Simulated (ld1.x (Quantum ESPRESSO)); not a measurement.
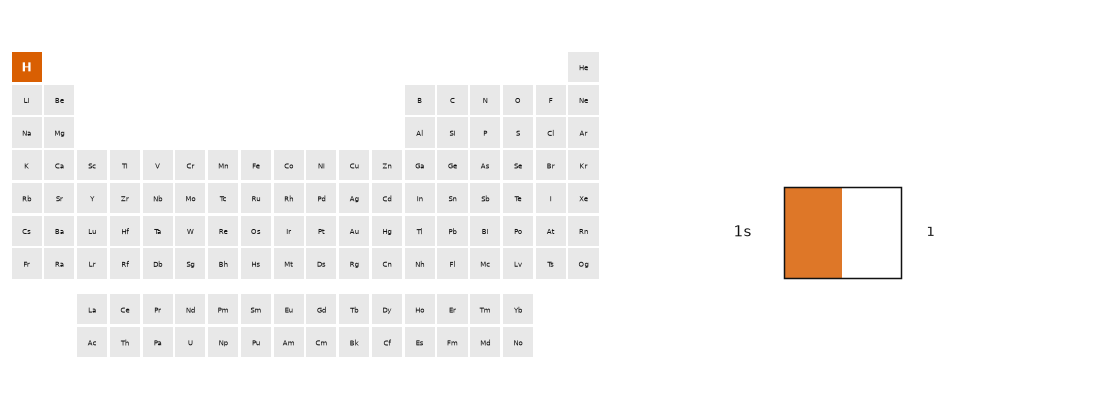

Fig. 1: Left, the place of hydrogen in the periodic table; right, the valence shells of the reference configuration: a box for each of the 2l + 1 orbitals, shaded by the share of the shell that is filled, with the electron count at the right.

**H: pseudopotential generation**

Hydrogen (H, Z = 1), core none, reference valence 1s1, valence charge 1. Computed at this level: TM potential, PBE, non-relativistic, made with ld1.x (Quantum ESPRESSO) 7.5.

### Input file
```
 &input
   title='H', zed=1., rel=0, dft='PBE', iswitch=3,
   config='1s1 2p-2',
   nld=2, rlderiv=1.30, eminld=-2.0, emaxld=5.0, deld=0.02
 /
 &inputp
   pseudotype=2, tm=.true., lloc=0,
   nlcc=.false.,
   file_pseudopw='H.UPF', file_wfcaegen='ae.wfc', file_wfcncgen='nc.wfc', file_beta='beta', file_chi='chi'
 /
2
2P  2  1  -2.00  -0.08  1.20  1.20  0.0
1S  1  0   1.00   0.00  1.15  1.15  0.0
 &test
   configts(1)='1s1'
 /
```

### Input of the test run
```
 &input
   title='H', zed=1., rel=0, dft='PBE', iswitch=2,
   config='1s1 2p-2'
 /
 &test
   file_pseudo='H.UPF', nconf=2,
   configts(1)='1s1',
   configts(2)='1s0.5'
 /
```

Hardware: 1 CPU thread, shared host.

Launched with:
```bash
ld1.x < H.in > H.out
```

### Log
```
     Program LD1 v.7.5
     --------------------------- All-electron run ----------------------------

     H

     atomic number is  1.00
     dft =PBE   lsd =0 sic =0 latt =0  beta=0.20 tr2=1.0E-14
     Exchange-correlation= PBE
                           (   1   4   3   4   0   0   0)
     mesh = 929 r(mesh) =  99.48432 a.u. xmin = -7.00 dx = 0.01250
     1 Ry =  13.60569312 eV

     n l     nl                  e(Ry)          e(Ha)          e(eV)
     1 0     1S 1( 1.00)        -0.4772        -0.2386        -6.4927

     final scf error:  5.2E-15 reached in  20 iterations

     Etot =      -0.917874 Ry,      -0.458937 Ha,     -12.488311 eV

     Ekin =       0.894488 Ry,       0.447244 Ha,      12.170134 eV
     Encl =      -1.889246 Ry,      -0.944623 Ha,     -25.704507 eV
     Eh   =       0.579617 Ry,       0.289809 Ha,       7.886098 eV
     Exc  =      -0.502733 Ry,      -0.251367 Ha,      -6.840036 eV

     normalization and overlap integrals

     s(1S/1S) =  1.000000  <r> =   1.6358  <r2> =    3.6635  r(max) =   1.0253

     ------------------------ End of All-electron run ------------------------

     --------------------- Generating NC pseudopotential ---------------------

      Generating local pot.: lloc=0, matching radius rcloc =   1.1500

      Wfc   2P  rcut= 1.191  Using Troullier-Martins method

     ------------------- End of pseudopotential generation -------------------

     --------------------------- All-electron run ----------------------------

     H

     atomic number is  1.00
     dft =PBE   lsd =0 sic =0 latt =0  beta=0.20 tr2=1.0E-14
     Exchange-correlation= PBE
                           (   1   4   3   4   0   0   0)
     mesh = 929 r(mesh) =  99.48432 a.u. xmin = -7.00 dx = 0.01250
     1 Ry =  13.60569312 eV

     n l     nl                  e(Ry)          e(Ha)          e(eV)
     1 0     1S 1( 1.00)        -0.4772        -0.2386        -6.4927

     final scf error:  5.2E-15 reached in  20 iterations

     Etot =      -0.917874 Ry,      -0.458937 Ha,     -12.488311 eV

     Ekin =       0.894488 Ry,       0.447244 Ha,      12.170134 eV
     Encl =      -1.889246 Ry,      -0.944623 Ha,     -25.704507 eV
     Eh   =       0.579617 Ry,       0.289809 Ha,       7.886098 eV
     Exc  =      -0.502733 Ry,      -0.251367 Ha,      -6.840036 eV

     normalization and overlap integrals

     s(1S/1S) =  1.000000  <r> =   1.6358  <r2> =    3.6635  r(max) =   1.0253

     ------------------------ End of All-electron run ------------------------

     Computing logarithmic derivative in   1.29210
     Computing logarithmic derivative in   1.29210
     Computing the partial wave expansion
       no projector for channel:   0
     R is outside the sphere for l=    1 j= 0.00

     ---------------------- Testing the pseudopotential ----------------------

     H

     atomic number is  1.00   valence charge is  1.00
     dft =PBE   lsd =0 sic =0 latt =0  beta=0.20 tr2=1.0E-14
     mesh = 929 r(mesh) =  99.48432 xmin = -7.00 dx = 0.01250

     n l     nl             e AE (Ry)        e PS (Ry)    De AE-PS (Ry)
     1 0     1S   1( 1.00)       -0.47720       -0.47720       -0.00000

     eps = 7.7E-16  iter =  9

     Etot =      -0.917874 Ry,      -0.458937 Ha,     -12.488311 eV
     Etotps =    -0.917116 Ry,      -0.458558 Ha,     -12.477997 eV

     Ekin =       0.870209 Ry,       0.435105 Ha,      11.839801 eV
     Encl =      -1.864685 Ry,      -0.932343 Ha,     -25.370333 eV
     Ehrt =       0.578692 Ry,       0.289346 Ha,       7.873505 eV
     Ecxc =      -0.501332 Ry,      -0.250666 Ha,      -6.820969 eV

     ---------------------- End of pseudopotential test ----------------------
```

### Output of the test run (extracts)
```
     ---------------------- Testing the pseudopotential ----------------------

     H

     atomic number is  1.00   valence charge is  1.00
     dft =PBE   lsd =0 sic =0 latt =0  beta=0.20 tr2=1.0E-14
     mesh = 929 r(mesh) =  99.48432 xmin = -7.00 dx = 0.01250

     n l     nl             e AE (Ry)        e PS (Ry)    De AE-PS (Ry)
     1 0     1S   1( 1.00)       -0.47720       -0.47720        0.00000

     eps = 5.7E-16  iter =  9

     Etot =      -0.917874 Ry,      -0.458937 Ha,     -12.488310 eV
     Etotps =    -0.917116 Ry,      -0.458558 Ha,     -12.477997 eV

     Ekin =       0.870209 Ry,       0.435105 Ha,      11.839801 eV
     Encl =      -1.864685 Ry,      -0.932343 Ha,     -25.370333 eV
     Ehrt =       0.578692 Ry,       0.289346 Ha,       7.873505 eV
     Ecxc =      -0.501332 Ry,      -0.250666 Ha,      -6.820969 eV

     ---------------------- End of pseudopotential test ----------------------

     ---------------------- Testing the pseudopotential ----------------------

     H

     atomic number is  1.00   valence charge is  1.00
     dft =PBE   lsd =0 sic =0 latt =0  beta=0.20 tr2=1.0E-14
     mesh = 929 r(mesh) =  99.48432 xmin = -7.00 dx = 0.01250

     n l     nl             e AE (Ry)        e PS (Ry)    De AE-PS (Ry)
     1 0     1S   1( 0.50)       -0.93202       -0.93154       -0.00048

     eps = 9.6E-15  iter = 12

     Etot =      -0.567893 Ry,      -0.283947 Ha,      -7.726585 eV
     Etotps =    -0.567214 Ry,      -0.283607 Ha,      -7.717344 eV
     dEtot_ae =       0.349980 Ry
     dEtot_ps =       0.349902 Ry,   Delta E=       0.000079 Ry

     Ekin =       0.542157 Ry,       0.271079 Ha,       7.376426 eV
     Encl =      -1.040401 Ry,      -0.520201 Ha,     -14.155379 eV
     Ehrt =       0.164616 Ry,       0.082308 Ha,       2.239714 eV
     Ecxc =      -0.233586 Ry,      -0.116793 Ha,      -3.178105 eV

     ---------------------- End of pseudopotential test ----------------------
```

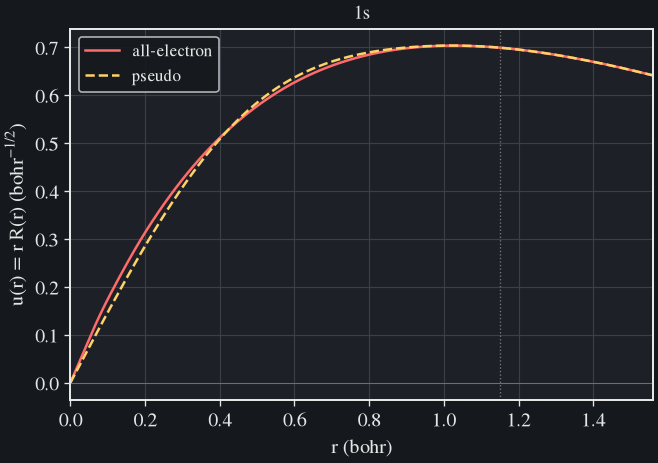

Fig. 2: Partial waves u(r) = r R(r), all-electron (solid) and pseudo (dashed). Dotted lines mark the matching radii. Pseudo-waves: 1s has no node.

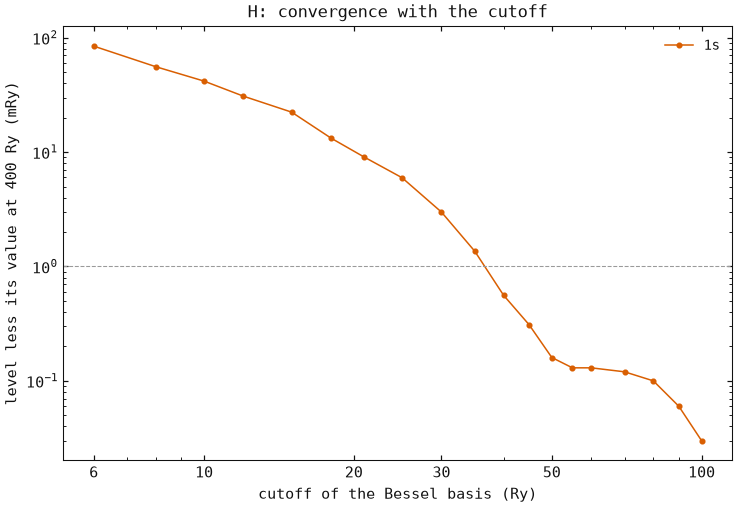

Fig. 3: The pseudo-atom Hamiltonian at the reference potential is diagonalised in spherical Bessel functions (20 bohr box) up to the cutoff. Curves: distance of each valence level from its value at 400 Ry.

- Cutoffs from which each level stays within 1 mRy: 1s: 40 Ry.
- Cutoffs for 10 and 1 mRy in the occupation-weighted sum of levels: 21 Ry and 40 Ry, on the ladder of cutoffs that was run.

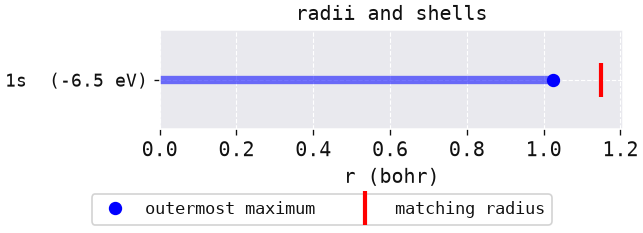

Fig. 4: Outer shells of the all-electron reference atom: each bar runs from the outermost node (or the nucleus) to the outermost maximum of u(r); the tick is the radius chosen for the pseudo-wave. Shells without a tick have no pseudo-wave of their own. Levels, nodes and maxima are from ld1.x, non-relativistic.

- Radii against the shells: 1s: 1.15 bohr, outside the maximum.

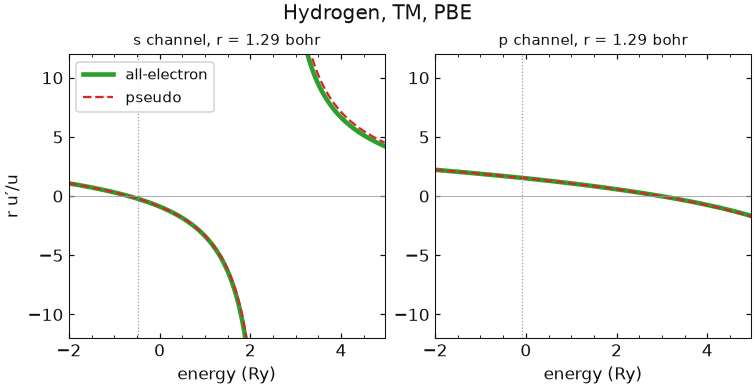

Fig. 5: Logarithmic derivatives r u′/u at the test radius against energy, all-electron atom (solid) and pseudo-atom (dashed). Here u = r R(r). The dotted line marks the reference energy of the channel.

- Ghost states: the plot shows none: pseudo and all-electron curves have the same branches in all channels drawn. The separate test gives: no ghost state below the valence levels in the p, s, d, f channels.
- Zeros of the logarithmic derivative: s: all-electron -0.7 Ry, pseudo -0.7 Ry; p: all-electron 3.0 Ry, pseudo 3.0 Ry.
- Poles, where the radial function vanishes at the test radius: s: all-electron at 2.5 Ry, pseudo at 2.5 Ry; p: all-electron at no energy in the range, pseudo at no energy in the range.

### Key numbers

- outcome: generated
- cutoffs needed: 21 Ry and 40 Ry (the cutoffs, on a coarse ladder, from which the occupation-weighted sum of valence levels, in a spherical-Bessel basis at the reference potential, stays within 10 and 1 mRy of its value at 400 Ry); ghost states and empty shells don't enter this sum
- ghost test: no ghost state below the valence levels in the p, s, d, f channels (spherical-Bessel basis up to 400 Ry, 20 bohr box)
- range over which the phases arctan(r u′/u) at the test radius agree within 0.05 rad (a looser test near the poles than one of phase shifts): s: over the whole range computed; p: over the whole range computed

Run time: the run behind this took 0.19 s of wall time on one thread (processor not recorded).
